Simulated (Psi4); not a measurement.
## Geometry relaxation, with input and output: P2H4 (part 1 of 2)

- system: P2H4
- method: TPSS/def2-TZVP, RKS, dispersion D3(BJ) (Psi4 1.11)

The atoms were displaced at random from an optimised geometry.

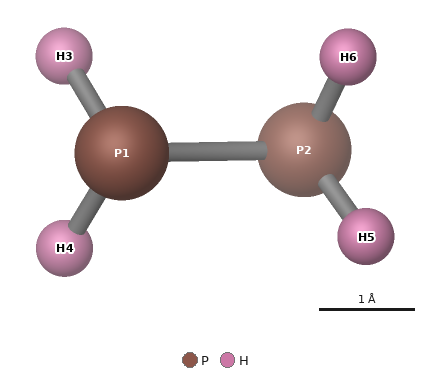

*The input geometry (ball-and-stick view, seen at a tilt; atoms are numbered from 1 in the order of the input).*

Bond lengths as drawn: H–P 1.32 to 1.45 Å and P–P 2.16 Å.

The input (run_ase.py):
```python
import numpy as np
from ase.calculators.psi4 import Psi4
from ase.io import read
from ase.optimize import BFGS

atoms = read('h4p2.xyz')
calc = Psi4(atoms=atoms, method='tpss-d3bj', basis='def2-TZVP', memory='1600MB', num_threads=1, charge=0, multiplicity=1, label='psi4-calc', reference='rks')
atoms.calc = calc

opt = BFGS(atoms)
done = opt.run(fmax=0.01, steps=40)
print('converged:', done)
for s, p in zip(atoms.symbols, atoms.positions):
    print(f'{s:2s} {p[0]:12.6f} {p[1]:12.6f} {p[2]:12.6f}')
```

File h4p2.xyz:
```
6
H4P2
P      0.334429    -0.960560    -0.116499
P     -0.330273     1.086186     0.087470
H     -0.491324    -1.486411     0.949076
H     -0.538659    -1.389479    -1.074370
H      0.454011     1.656621    -0.863032
H      0.570972     1.368594     1.010325
```

Run as:
```bash
python run_ase.py
```

Output:
```
gradient() will perform analytic gradient computation.

   => Loading Basis Set <=

    Name: DEF2-TZVP
    Role: ORBITAL
    Keyword: BASIS

   => TPSS-D3(BJ): Empirical Dispersion <=

        s6 =       1.000000
        s8 =       1.943500
        a1 =       0.453500
        a2 =       4.475200

         ---------------------------------------------------------
                                   SCF
                              RKS Reference
                        1 Threads,   1525 MiB Core
         ---------------------------------------------------------

  ==> Geometry <==

    Molecular point group: c1
    Full point group: C1

    Geometry (in Angstrom), charge = 0, multiplicity = 1:

       Center              X                  Y                   Z               Mass
    ------------   -----------------  -----------------  -----------------  -----------------
         P            0.375616340179    -1.054701263679    -0.101007809011    30.973761998420
         P           -0.375687082093     1.054770022905     0.099696117642    30.973761998420
         H           -0.457912204671    -1.537752534002     0.945792803876     1.007825032230
         H           -0.584660429604    -1.391864402141    -1.094803898205     1.007825032230
         H            0.478151863871     1.548665222962    -0.925432287184     1.007825032230
         H            0.566594900968     1.378838517103     1.114755950636     1.007825032230

  Running in c1 symmetry.

  Rotational constants: A =      2.14861  B =      0.19145  C =      0.19011 [cm^-1]
  Rotational constants: A =  64413.64411  B =   5739.63008  C =   5699.48799 [MHz]
  Nuclear repulsion =   88.050607600879943

  Charge       = 0
  Multiplicity = 1
  Electrons    = 34
  Nalpha       = 17
  Nbeta        = 17

  ==> Algorithm <==

  SCF Algorithm Type is DF.
  DIIS enabled.
  MOM disabled.
  Fractional occupation disabled.
  Guess Type is SAD.
  Energy threshold   = 1.00e-08
  Density threshold  = 1.00e-08
  Integral threshold = 1.00e-12

  ==> Primary Basis <==

  Basis Set: DEF2-TZVP
    Blend: DEF2-TZVP
    Number of shells: 42
    Number of basis functions: 98
    Number of Cartesian functions: 108
    Spherical Harmonics?: true
    Max angular momentum: 3

  ==> DFT Potential <==

   => LibXC <=

    Version 7.1.2

   => Composite Functional: TPSS-D3BJ2B <=

    TPSS Meta-GGA XC Functional

    Deriv               =              1
    GGA                 =           TRUE
    Meta                =           TRUE

    Exchange Hybrid     =          FALSE
    MP2 Hybrid          =          FALSE

   => Exchange Functionals <=

    1.0000   XC_MGGA_X_TPSS

   => Correlation Functionals <=

    1.0000   XC_MGGA_C_TPSS

   => LibXC Density Thresholds  <==

    XC_MGGA_C_TPSS:  1.00E-15
    XC_MGGA_X_TPSS:  1.00E-15

   => Molecular Quadrature <=

    Radial Scheme          =       TREUTLER
    Pruning Scheme         =           NONE
    Nuclear Scheme         =       TREUTLER

    Blocking Scheme        =         OCTREE
    BS radius alpha        =              1
    Pruning alpha          =              1
    Radial Points          =             75
    Spherical Points       =            302
    Total Points           =         130059
    Total Blocks           =           1048
    Max Points             =            256
    Max Functions          =             97
    Weights Tolerance      =       1.00E-15

   => Loading Basis Set <=

    Name: (DEF2-TZVP AUX)
    Role: JKFIT
    Keyword: DF_BASIS_SCF

  ==> Integral Setup <==

  DFHelper Memory: AOs need 0.026 GiB; user supplied 0.350 GiB.
  SCF_SUBTYPE=INCORE selected. In-core MEM_DF algorithm will be used.
  Using in-core AOs.

  ==> MemDFJK: Density-Fitted J/K Matrices <==

    J tasked:                   Yes
    K tasked:                    No
    wK tasked:                   No
    Memory [MiB]:               358
    Algorithm:                 Core
    Schwarz Cutoff:           1E-12
    Mask sparsity (%):       0.7705
    Fitting Condition:        1E-10

   => Auxiliary Basis Set <=

  Basis Set: (DEF2-TZVP AUX)
    Blend: DEF2-UNIVERSAL-JKFIT
    Number of shells: 100
    Number of basis functions: 328
    Number of Cartesian functions: 390
    Spherical Harmonics?: true
    Max angular momentum: 4

  Cached 100.0% of DFT collocation blocks in 0.767 [GiB].

  Minimum eigenvalue in the overlap matrix is 3.3419091177E-03.
  Reciprocal condition number of the overlap matrix is 6.5370894935E-04.
    Using symmetric orthogonalization.

  ==> Pre-Iterations <==

  SCF Guess: Superposition of Atomic Densities via on-the-fly atomic UHF (no occupation information).

   -------------------------
    Irrep   Nso     Nmo
   -------------------------
     A         98      98
   -------------------------
    Total      98      98
   -------------------------

  ==> Iterations <==

                           Total Energy        Delta E     RMS |[F,P]|

   @DF-RKS iter SAD:  -684.84210662815599   -6.84842e+02   0.00000e+00
   @DF-RKS iter   1:  -685.07921741871326   -2.37111e-01   5.68884e-03 ADIIS/DIIS
   @DF-RKS iter   2:  -685.08783167126262   -8.61425e-03   4.73848e-03 ADIIS/DIIS
   @DF-RKS iter   3:  -685.17489983448513   -8.70682e-02   8.29650e-04 ADIIS/DIIS
   @DF-RKS iter   4:  -685.17960791992448   -4.70809e-03   1.08437e-04 ADIIS/DIIS
   @DF-RKS iter   5:  -685.17967721182083   -6.92919e-05   2.52367e-05 DIIS
   @DF-RKS iter   6:  -685.17968141790914   -4.20609e-06   4.74393e-06 DIIS
   @DF-RKS iter   7:  -685.17968155622327   -1.38314e-07   1.11383e-06 DIIS
   @DF-RKS iter   8:  -685.17968156351992   -7.29665e-09   3.73595e-07 DIIS
   @DF-RKS iter   9:  -685.17968156450092   -9.81004e-10   8.96558e-08 DIIS
   @DF-RKS iter  10:  -685.17968156455231   -5.13865e-11   2.94288e-08 DIIS
   @DF-RKS iter  11:  -685.17968156455720   -4.88853e-12   3.24210e-09 DIIS
  Energy and wave function converged.

  ==> Post-Iterations <==

   Electrons on quadrature grid:
      Ntotal   =   34.0000158258 ; deviation = 1.583e-05

    Orbital Energies [Eh]
    ---------------------

    Doubly Occupied:

       1A    -76.594818     2A    -76.594801     3A     -6.370272
       4A     -6.370238     5A     -4.548199     6A     -4.547986
       7A     -4.547938     8A     -4.547916     9A     -4.543526
      10A     -4.543489    11A     -0.632124    12A     -0.542693
      13A     -0.379910    14A     -0.337252    15A     -0.312310
      16A     -0.296960    17A     -0.219353

    Virtual:

      18A     -0.036268    19A     -0.009561    20A     -0.003874
      21A     -0.001650    22A      0.049695    23A      0.138506
      24A      0.155495    25A      0.166704    26A      0.173670
      27A      0.181673    28A      0.194134    29A      0.202560
      30A      0.239231    31A      0.250256    32A      0.277857
      33A      0.307716    34A      0.336234    35A      0.352347
      36A      0.407452    37A      0.429720    38A      0.434443
      39A      0.516462    40A      0.535923    41A      0.578070
      42A      0.579042    43A      0.593075    44A      0.722390
      45A      1.063514    46A      1.095902    47A      1.102986
      48A      1.113593    49A      1.121092    50A      1.133672
      51A      1.161037    52A      1.190799    53A      1.197580
      54A      1.226833    55A      1.234151    56A      1.248056
      57A      1.264182    58A      1.275982    59A      1.301022
      60A      1.370108    61A      1.370513    62A      1.385366
      63A      1.394936    64A      1.421477    65A      1.434758
      66A      1.500527    67A      1.562633    68A      1.576713
      69A      1.638492    70A      1.655268    71A      1.740505
      72A      1.778474    73A      1.815819    74A      1.848041
      75A      1.858224    76A      2.078109    77A      2.087959
      78A      2.138254    79A      2.164295    80A      2.170174
      81A      2.188405    82A      2.342220    83A      2.458879
      84A      2.601204    85A      2.612216    86A      2.630414
      87A      2.784113    88A      2.798680    89A      2.800483
      90A      2.834325    91A      7.194689    92A      7.206272
      93A      7.247061    94A      7.268828    95A      7.298743
      96A      7.531271    97A     13.878072    98A     13.932102

    Final Occupation by Irrep:
              A
    DOCC [    17 ]
    NA   [    17 ]
    NB   [    17 ]

  @DF-RKS Final Energy:  -685.17968156455720

   => Energetics <=

    Nuclear Repulsion Energy =             88.0506076008799425
    One-Electron Energy =               -1121.8933155131796866
    Two-Electron Energy =                 396.6788999411411965
    DFT Exchange-Correlation Energy =     -48.0102920404005076
    Empirical Dispersion Energy =          -0.0055815529981208
    VV10 Nonlocal Energy =                  0.0000000000000000
    Total Energy =                       -685.1796815645571996

Computation Completed

Properties will be evaluated at   0.000000,   0.000000,   0.000000 [a0]

Properties computed using the SCF density matrix

 Multipole Moments:

 ------------------------------------------------------------------------------------
     Multipole            Electronic (a.u.)      Nuclear  (a.u.)        Total (a.u.)
 ------------------------------------------------------------------------------------

 L = 1.  Multiply by 2.5417464519 to convert [e a0] to [Debye]
 Dipole X            :         -0.0018868            0.0021033            0.0002164
 Dipole Y            :          0.0016112           -0.0020443           -0.0004331
 Dipole Z            :         -0.0347841            0.0389987            0.0042146
 Magnitude           :                                                    0.0042423

 ------------------------------------------------------------------------------------

	total time  =          9 seconds =       0.15 minutes

         ------------------------------------------------------------
                                   SCF GRAD
         ------------------------------------------------------------

  ==> Geometry <==

    Molecular point group: c1
    Full point group: C1

    Geometry (in Angstrom), charge = 0, multiplicity = 1:

       Center              X                  Y                   Z               Mass
    ------------   -----------------  -----------------  -----------------  -----------------
         P            0.375616340179    -1.054701263679    -0.101007809011    30.973761998420
         P           -0.375687082093     1.054770022905     0.099696117642    30.973761998420
         H           -0.457912204671    -1.537752534002     0.945792803876     1.007825032230
         H           -0.584660429604    -1.391864402141    -1.094803898205     1.007825032230
         H            0.478151863871     1.548665222962    -0.925432287184     1.007825032230
         H            0.566594900968     1.378838517103     1.114755950636     1.007825032230

  Nuclear repulsion =   88.050607600879943

  ==> Basis Set <==

  Basis Set: DEF2-TZVP
    Blend: DEF2-TZVP
    Number of shells: 42
    Number of basis functions: 98
    Number of Cartesian functions: 108
    Spherical Harmonics?: true
    Max angular momentum: 3

  ==> DFJKGrad: Density-Fitted SCF Gradients <==

    Gradient:                    1
    J tasked:                  Yes
    K tasked:                   No
    wK tasked:                  No
    Integrals threads:           1
    Memory [MiB]:             1144
    Schwarz Cutoff:          1E-12
    Fitting Condition:       1E-10

   => Auxiliary Basis Set <=

  Basis Set: (DEF2-TZVP AUX)
    Blend: DEF2-UNIVERSAL-JKFIT
    Number of shells: 100
    Number of basis functions: 328
    Number of Cartesian functions: 390
    Spherical Harmonics?: true
    Max angular momentum: 4

  ==> DFT Potential <==

   => LibXC <=

    Version 7.1.2

   => Composite Functional: TPSS-D3BJ2B <=

    TPSS Meta-GGA XC Functional

    Deriv               =              1
    GGA                 =           TRUE
    Meta                =           TRUE

    Exchange Hybrid     =          FALSE
    MP2 Hybrid          =          FALSE

   => Exchange Functionals <=

    1.0000   XC_MGGA_X_TPSS

   => Correlation Functionals <=

    1.0000   XC_MGGA_C_TPSS

   => LibXC Density Thresholds  <==

    XC_MGGA_C_TPSS:  1.00E-15
    XC_MGGA_X_TPSS:  1.00E-15

   => Molecular Quadrature <=

    Radial Scheme          =       TREUTLER
    Pruning Scheme         =           NONE
    Nuclear Scheme         =       TREUTLER

    Blocking Scheme        =         OCTREE
    BS radius alpha        =              1
    Pruning alpha          =              1
    Radial Points          =             75
    Spherical Points       =            302
    Total Points           =         130059
    Total Blocks           =           1048
    Max Points             =            256
    Max Functions          =             97
    Weights Tolerance      =       1.00E-15

  -Total Gradient:
     Atom            X                  Y                   Z
    ------   -----------------  -----------------  -----------------
       1       -0.000006990436    -0.000007824133     0.000044253451
       2       -0.000003150828    -0.000025885996    -0.000054409388
       3        0.000027778057     0.000011717265     0.000106361781
       4        0.000021851285     0.000116590857    -0.000045150929
       5       -0.000015668828     0.000030838193    -0.000061777774
       6       -0.000023835955    -0.000125427235     0.000010115613

	total time  =          2 seconds =       0.03 minutes
```

Standard output:
```
Step     Time          Energy          fmax
BFGS:    0 20:01:34   -18644.392197        3.203686
BFGS:    1 20:01:46   -18644.622269        0.921322
BFGS:    2 20:01:58   -18644.659535        0.363035
BFGS:    3 20:02:10   -18644.667498        0.301841
BFGS:    4 20:02:21   -18644.673323        0.285379
BFGS:    5 20:02:33   -18644.677856        0.254031
BFGS:    6 20:02:44   -18644.681119        0.230423
BFGS:    7 20:02:54   -18644.683656        0.186378
BFGS:    8 20:03:05   -18644.684935        0.109761
BFGS:    9 20:03:17   -18644.685430        0.070860
BFGS:   10 20:03:28   -18644.685865        0.068749
BFGS:   11 20:03:39   -18644.686536        0.094936
BFGS:   12 20:03:50   -18644.687413        0.128086
BFGS:   13 20:04:02   -18644.688102        0.096888
BFGS:   14 20:04:13   -18644.688369        0.045691
BFGS:   15 20:04:23   -18644.688448        0.039980
BFGS:   16 20:04:33   -18644.688534        0.032789
BFGS:   17 20:04:44   -18644.688663        0.041991
BFGS:   18 20:04:54   -18644.688766        0.033149
BFGS:   19 20:05:05   -18644.688804        0.011105
BFGS:   20 20:05:16   -18644.688811        0.006586
converged: True
P      0.375125    -1.008541    -0.108704
P     -0.376178     1.100930     0.092000
H     -0.458403    -1.491593     0.938097
H     -0.585151    -1.345704    -1.102500
H      0.477661     1.594825    -0.933129
H      0.566104     1.424999     1.107060
```

The Psi4 run behind this (6 atoms in its input) took 3.9 min of wall time on one thread of Intel Xeon Platinum 8488C (Sapphire Rapids). The host was shared with other jobs, which can slow a run.
